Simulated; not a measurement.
Run report: AlCl2F2, geometry relaxation

AlCl2F2, multiplicity 2, computed with UKS PBE0-D4/6-31G*.

It belongs to a series of runs on one base structure; here: end point B relaxed. Figures and captions count atoms from 1; the log counts them from 0 in places.

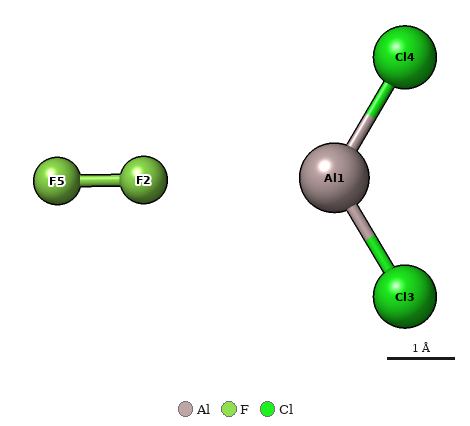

The structure as given in the input (ball-and-stick view, seen on its broad side; atoms are numbered from 1 in the order of the input). Sticks mark near contacts.

Input:
```yaml
crystal:
  periodic: [false, false, false]
  atoms:
    - { symbol: Al, position_ang: [7.0e-06, -1.0e-06, -0.372057] }
    - { symbol: F, position_ang: [-0.000123, 1.0e-05, 2.518497] }
    - { symbol: Cl, position_ang: [1.813958, -1.0e-06, -1.441922] }
    - { symbol: Cl, position_ang: [-1.813938, -1.0e-06, -1.441936] }
    - { symbol: F, position_ang: [9.6e-05, -7.0e-06, 3.827417] }
magnetization:
  spin_polarized: true
  initial_magnetization: 1
basis:
  gaussian: { orbitals: "6-31G*" }
hamiltonian:
  xc: pbe0
  dispersion: d4
relax:
  f_tol: 0.03
  max_steps: 50
```

Run as:
```bash
dft run input.yaml --threads 2 --pin off --max-ram 3072MiB --backend cpu --events-out ev --progress --plain --runs-dir out
```

What the program printed:
```
The last accepted step is kept in [file] (removed where the run ends without a failure and the disk answers)
Engine: dft, aarch64-unknown-linux-gnu
Functional definition: PBE0
  parameter a = 0.25
  parameter kappa = 0.804
  parameter beta = 0.06672455060314922
  exchange = (1 - a)*pbe_x(kappa = kappa, mu = beta*pi^2/3) + a*exact_x
  correlation = pbe_c(beta = beta)
818 factors; integrals over basis functions are off by at most 3.0e-4 eV
mean field evaluation 1: about -37054.3495 eV, gradient 1.5e1 eV
mean field evaluation 2: about -37054.3269 eV, gradient 1.6e1 eV
mean field evaluation 4: about -37055.6968 eV, gradient 1.5e0 eV
mean field evaluation 8: about -37055.7189 eV, gradient 2.5e-2 eV
mean field evaluation 16: about -37055.7189 eV, gradient 2.8e-5 eV
mean field -37055.71891400 eV, -1361.7725528212 hartree, gradient 2.8e-5 eV, S^2 0.752297; 0 other end points of the search recorded, 0 dependent functions left out
the calculation of the forces begins
reference -37055.71894247 eV, -1361.7725538674 hartree; 33, 32 occupied and 54, 55 virtual orbitals, 818 factors
relax step   1: F+E_penalty+E_count = -37055.81672447 eV  Δ(F+E_penalty+E_count) = +0.000e0 eV  max|allowed force component| = 5.047e0 eV/Å  Δτ_max = 0.0000 Å  (32 SCF iters, accepted)
these checks for a lower state are left out or cut short: starts, cluster_reference, orbital_swaps, neighbouring_geometries, increment
818 factors; integrals over basis functions are off by at most 3.0e-4 eV
mean field -37055.93663947 eV, -1361.7805540844 hartree, gradient 1.6e-5 eV, S^2 0.753341; 0 other end points of the search recorded, 0 dependent functions left out
the calculation of the forces begins
reference -37055.93666783 eV, -1361.7805551266 hartree; 33, 32 occupied and 54, 55 virtual orbitals, 818 factors
relax step   2: F+E_penalty+E_count = -37056.03389584 eV  Δ(F+E_penalty+E_count) = -2.172e-1 eV  max|allowed force component| = 2.246e0 eV/Å  Δτ_max = 0.0574 Å  (39 SCF iters, accepted)
these checks for a lower state are left out or cut short: starts, cluster_reference, orbital_swaps, neighbouring_geometries, increment
818 factors; integrals over basis functions are off by at most 4.4e-4 eV
mean field evaluation 32: about -37056.2209 eV, gradient 2.1e-5 eV
mean field -37056.22088921 eV, -1361.7910000699 hartree, gradient 2.1e-5 eV, S^2 0.764726; 0 other end points of the search recorded, 0 dependent functions left out
the calculation of the forces begins
reference -37056.22091787 eV, -1361.7910011232 hartree; 33, 32 occupied and 54, 55 virtual orbitals, 818 factors
relax step   3: F+E_penalty+E_count = -37056.32134049 eV  Δ(F+E_penalty+E_count) = -2.874e-1 eV  max|allowed force component| = 3.199e0 eV/Å  Δτ_max = 0.1946 Å  (43 SCF iters, accepted)
these checks for a lower state are left out or cut short: starts, cluster_reference, orbital_swaps, neighbouring_geometries, increment
818 factors; integrals over basis functions are off by at most 4.6e-4 eV
mean field -37057.08095175 eV, -1361.8226067851 hartree, gradient 7.6e-5 eV, S^2 0.770541; 0 other end points of the search recorded, 0 dependent functions left out
the calculation of the forces begins
reference -37057.08098011 eV, -1361.8226078274 hartree; 33, 32 occupied and 54, 55 virtual orbitals, 818 factors
relax step   4: F+E_penalty+E_count = -37057.18391398 eV  Δ(F+E_penalty+E_count) = -8.626e-1 eV  max|allowed force component| = 7.058e0 eV/Å  Δτ_max = 0.1947 Å  (38 SCF iters, accepted)
these checks for a lower state are left out or cut short: starts, cluster_reference, orbital_swaps, neighbouring_geometries, increment
818 factors; integrals over basis functions are off by at most 7.7e-4 eV
mean field -37058.85428944 eV, -1361.8877757432 hartree, gradient 2.1e-5 eV, S^2 0.752484; 0 other end points of the search recorded, 0 dependent functions left out
the calculation of the forces begins
reference -37058.85431806 eV, -1361.8877767949 hartree; 33, 32 occupied and 54, 55 virtual orbitals, 818 factors
relax step   5: F+E_penalty+E_count = -37058.95526425 eV  Δ(F+E_penalty+E_count) = -1.771e0 eV  max|allowed force component| = 7.110e0 eV/Å  Δτ_max = 0.1946 Å  (44 SCF iters, accepted)
these checks for a lower state are left out or cut short: starts, cluster_reference, orbital_swaps, neighbouring_geometries, increment
818 factors; integrals over basis functions are off by at most 6.8e-4 eV
mean field -37060.10180180 eV, -1361.9336209769 hartree, gradient 2.6e-5 eV, S^2 0.751409; 0 other end points of the search recorded, 0 dependent functions left out
the calculation of the forces begins
reference -37060.10183082 eV, -1361.9336220432 hartree; 33, 32 occupied and 54, 55 virtual orbitals, 818 factors
relax step   6: F+E_penalty+E_count = -37060.20342513 eV  Δ(F+E_penalty+E_count) = -1.248e0 eV  max|allowed force component| = 4.269e0 eV/Å  Δτ_max = 0.1904 Å  (52 SCF iters, accepted)
these checks for a lower state are left out or cut short: starts, cluster_reference, orbital_swaps, neighbouring_geometries, increment
818 factors; integrals over basis functions are off by at most 6.6e-4 eV
mean field -37060.16721917 eV, -1361.9360250208 hartree, gradient 1.8e-5 eV, S^2 0.751379; 0 other end points of the search recorded, 0 dependent functions left out
the calculation of the forces begins
reference -37060.16724811 eV, -1361.9360260844 hartree; 33, 32 occupied and 54, 55 virtual orbitals, 818 factors
relax step   7: F+E_penalty+E_count = -37060.26903766 eV  Δ(F+E_penalty+E_count) = -6.561e-2 eV  max|allowed force component| = 3.985e0 eV/Å  Δτ_max = 0.0199 Å  (42 SCF iters, accepted)
these checks for a lower state are left out or cut short: starts, cluster_reference, orbital_swaps, neighbouring_geometries, increment
818 factors; integrals over basis functions are off by at most 6.4e-4 eV
mean field evaluation 64: about -37060.3611 eV, gradient 4.2e-1 eV
mean field -37060.37771692 eV, -1361.9437606704 hartree, gradient 5.4e-6 eV, S^2 0.751219; 0 other end points of the search recorded, 0 dependent functions left out
the calculation of the forces begins
reference -37060.37774601 eV, -1361.9437617396 hartree; 33, 32 occupied and 54, 55 virtual orbitals, 818 factors
relax step   8: F+E_penalty+E_count = -37060.48128375 eV  Δ(F+E_penalty+E_count) = -2.122e-1 eV  max|allowed force component| = 4.181e0 eV/Å  Δτ_max = 0.1949 Å  (55 SCF iters, accepted)
these checks for a lower state are left out or cut short: starts, cluster_reference, orbital_swaps, neighbouring_geometries, increment
818 factors; integrals over basis functions are off by at most 5.9e-4 eV
mean field -37060.57374551 eV, -1361.9509645883 hartree, gradient 9.3e-6 eV, S^2 0.751164; 0 other end points of the search recorded, 0 dependent functions left out
the calculation of the forces begins
reference -37060.57377471 eV, -1361.9509656614 hartree; 33, 32 occupied and 54, 55 virtual orbitals, 818 factors
relax step   9: F+E_penalty+E_count = -37060.67447155 eV  Δ(F+E_penalty+E_count) = -1.932e-1 eV  max|allowed force component| = 2.990e-1 eV/Å  Δτ_max = 0.1800 Å  (61 SCF iters, accepted)
these checks for a lower state are left out or cut short: starts, cluster_reference, orbital_swaps, neighbouring_geometries, increment
818 factors; integrals over basis functions are off by at most 6.0e-4 eV
mean field -37060.57488956 eV, -1361.9510066313 hartree, gradient 3.9e-6 eV, S^2 0.751161; 0 other end points of the search recorded, 0 dependent functions left out
the calculation of the forces begins
reference -37060.57491873 eV, -1361.9510077034 hartree; 33, 32 occupied and 54, 55 virtual orbitals, 818 factors
relax step  10: F+E_penalty+E_count = -37060.67563416 eV  Δ(F+E_penalty+E_count) = -1.163e-3 eV  max|allowed force component| = 2.450e-2 eV/Å  Δτ_max = 0.0079 Å  (57 SCF iters, accepted)
818 factors; integrals over basis functions are off by at most 6.0e-4 eV
mean field evaluation 96: about -37049.7136 eV, gradient 2.9e1 eV
```

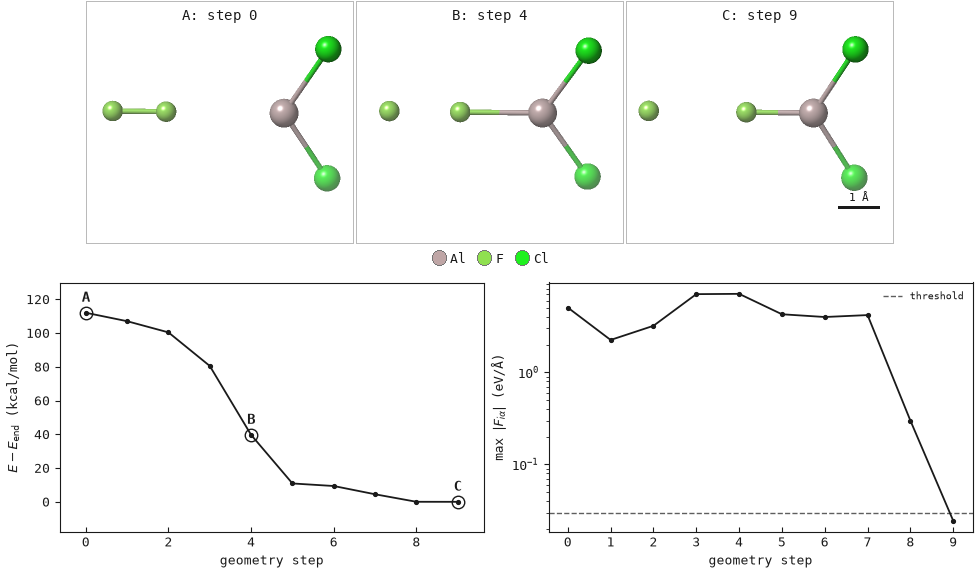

Frames of the relaxation (ball-and-stick view, seen at a tilt) above the curves, on which the letters mark them (the first geometry is step 0 here and step 1 in the log).

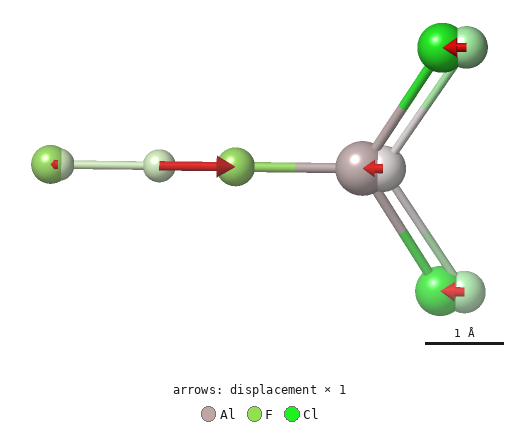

Start (faint) and end (solid) with the displacements as red arrows, at true length (ball-and-stick view, seen at a tilt). The two geometries are laid on each other by the best rigid fit. The largest move after the best rigid fit is that of F2, 0.99 Å. Largest moves by element: F 0.99 Å, Cl 0.32 Å, Al 0.26 Å. Among the contacts that change: Al1–F2 2.891 → 1.641 Å, F2–F5 1.309 → 2.393 Å, Al1–Cl3 2.106 → 2.071 Å. New bonds form: Al1–F2 (2.89 → 1.64 Å). Bonds break: F2–F5 (1.31 → 2.39 Å). Among the angles that change: Cl3–Al1–Cl4 118.9° → 121.2°. Over 9 geometry steps the energy falls by 112.0 kcal/mol. Largest force component: 5 eV/Å at the start, 0.024 eV/Å at the end. (Atoms are counted from 1 in the order of the input.)

```
mean field -37060.57488956 eV, -1361.9510066313 hartree, gradient 3.9e-6 eV, S^2 0.751161; 5 other end points of the search recorded, 0 dependent functions left out
the calculation of the forces begins
reference -37060.57491873 eV, -1361.9510077034 hartree; 33, 32 occupied and 54, 55 virtual orbitals, 818 factors
Total energy: -37060.67566333 eV, -1361.9547099992 hartree
Atom 0 at     0.000362     0.000003    -0.110326 Å, force    -0.000103    -0.000047     0.009932 eV/Å
Atom 1 at     0.000527     0.000043     1.531157 Å, force     0.000218     0.000021     0.017835 eV/Å
Atom 2 at     1.804021    -0.000041    -1.127828 Å, force     0.024421     0.000014    -0.016084 eV/Å
Atom 3 at    -1.803573    -0.000041    -1.127329 Å, force    -0.024499     0.000014    -0.016240 eV/Å
Atom 4 at    -0.001338     0.000037     3.924326 Å, force    -0.000036    -0.000001     0.004557 eV/Å
Dipole moment:     0.000060     0.000013    -0.081047 e Å
```

Trajectory as extended XYZ (Å, eV, eV/Å), 10 frames, from step=1 to step=10:
```
5
Properties=species:S:1:pos:R:3:forces:R:3 step=1 energy=-37055.81672
Al    0.0000    0.0000   -0.3721    0.0000   0.0000   0.0581
F    -0.0001    0.0000    2.5185   -0.0008   0.0001  -5.0391
Cl    1.8140    0.0000   -1.4419    0.0511   0.0000  -0.0328
Cl   -1.8139    0.0000   -1.4419   -0.0511   0.0000  -0.0328
F     0.0001    0.0000    3.8274    0.0008  -0.0001   5.0466
5
Properties=species:S:1:pos:R:3:forces:R:3 step=2 energy=-37056.03390
Al    0.0000    0.0000   -0.3877    0.0000   0.0000   0.1072
F     0.0001    0.0000    2.5122    0.0002   0.0000  -2.2461
Cl    1.8162    0.0000   -1.4596   -0.0427   0.0000   0.0454
Cl   -1.8163    0.0000   -1.4596    0.0427   0.0000   0.0454
F    -0.0001    0.0000    3.8848   -0.0003   0.0000   2.0481
5
Properties=species:S:1:pos:R:3:forces:R:3 step=3 energy=-37056.32134
Al   -0.0001    0.0000   -0.2753    0.0011  -0.0001   0.4781
F     0.0012   -0.0001    2.3176    0.0016  -0.0001  -3.1987
Cl    1.8103    0.0000   -1.3570   -0.1960   0.0000   0.2265
Cl   -1.8105    0.0000   -1.3570    0.1961   0.0000   0.2270
F    -0.0009    0.0001    3.7617   -0.0028   0.0002   2.2672
5
Properties=species:S:1:pos:R:3:forces:R:3 step=4 energy=-37057.18391
Al    0.0000    0.0000   -0.1677    0.0014  -0.0001   1.9483
F     0.0010   -0.0001    2.1229    0.0035  -0.0003  -7.0577
Cl    1.7931    0.0000   -1.2649   -0.3513   0.0000   0.4634
Cl   -1.7932    0.0000   -1.2646    0.3515   0.0000   0.4640
F    -0.0009    0.0001    3.6644   -0.0051   0.0004   4.1821
5
Properties=species:S:1:pos:R:3:forces:R:3 step=5 energy=-37058.95526
Al    0.0001    0.0000   -0.0889    0.0024  -0.0002   3.3971
F     0.0012   -0.0001    1.9283    0.0015  -0.0001  -7.1098
Cl    1.7682    0.0000   -1.2069   -0.2912   0.0000   0.5128
Cl   -1.7683    0.0000   -1.2065    0.2915   0.0000   0.5135
F    -0.0012    0.0001    3.6640   -0.0042   0.0003   2.6864
5
Properties=species:S:1:pos:R:3:forces:R:3 step=6 energy=-37060.20342
Al    0.0002    0.0000   -0.0775    0.0034  -0.0003   3.1280
F     0.0017   -0.0001    1.7379   -0.0021   0.0001  -4.2685
Cl    1.7773    0.0000   -1.1404    0.0118   0.0000   0.1665
Cl   -1.7774    0.0000   -1.1397   -0.0113   0.0000   0.1681
F    -0.0017    0.0001    3.7097   -0.0018   0.0001   0.8060
5
Properties=species:S:1:pos:R:3:forces:R:3 step=7 energy=-37060.26904
Al    0.0003    0.0000   -0.0664    0.0028  -0.0002   2.9216
F     0.0018   -0.0001    1.7323   -0.0021   0.0001  -3.9848
Cl    1.7619    0.0000   -1.1530    0.0729   0.0000   0.1807
Cl   -1.7621    0.0000   -1.1521   -0.0719   0.0000   0.1826
F    -0.0019    0.0001    3.7292   -0.0017   0.0001   0.6999
5
Properties=species:S:1:pos:R:3:forces:R:3 step=8 energy=-37060.48128
Al    0.0005    0.0000   -0.0107   -0.0027   0.0003  -4.1814
F     0.0016   -0.0001    1.5374    0.0026  -0.0003   3.6745
Cl    1.7844    0.0000   -1.0873   -0.0856   0.0000   0.1369
Cl   -1.7843    0.0000   -1.0858    0.0863   0.0000   0.1377
F    -0.0023    0.0001    3.7364   -0.0005   0.0000   0.2323
5
Properties=species:S:1:pos:R:3:forces:R:3 step=9 energy=-37060.67447
Al    0.0004    0.0000   -0.1148   -0.0008   0.0000   0.2990
F     0.0003    0.0001    1.5344    0.0006   0.0000  -0.2218
Cl    1.8067    0.0000   -1.1232    0.0482   0.0000  -0.0428
Cl   -1.8062    0.0000   -1.1227   -0.0479   0.0000  -0.0431
F    -0.0012    0.0000    3.9164    0.0000   0.0000   0.0087
5
Properties=species:S:1:pos:R:3:forces:R:3 step=10 energy=-37060.67563
Al    0.0004    0.0000   -0.1103   -0.0001   0.0000   0.0099
F     0.0005    0.0000    1.5312    0.0002   0.0000   0.0178
Cl    1.8040    0.0000   -1.1278    0.0244   0.0000  -0.0161
Cl   -1.8036    0.0000   -1.1273   -0.0245   0.0000  -0.0162
F    -0.0013    0.0000    3.9243    0.0000   0.0000   0.0046
```

Summary:

- outcome: converged
- total energy: −37060.6757 eV
- mean-field energy: −37060.5749 eV
- ⟨S²⟩: 0.751
- largest force (length of the vector) at the end: 0.029 eV/Å
- hardware: 2 threads of Arm Neoverse V1, 24 GiB of memory available, shared host
- wall time: 46 s (CPU time 88 s)
- peak memory: 0.27 GiB
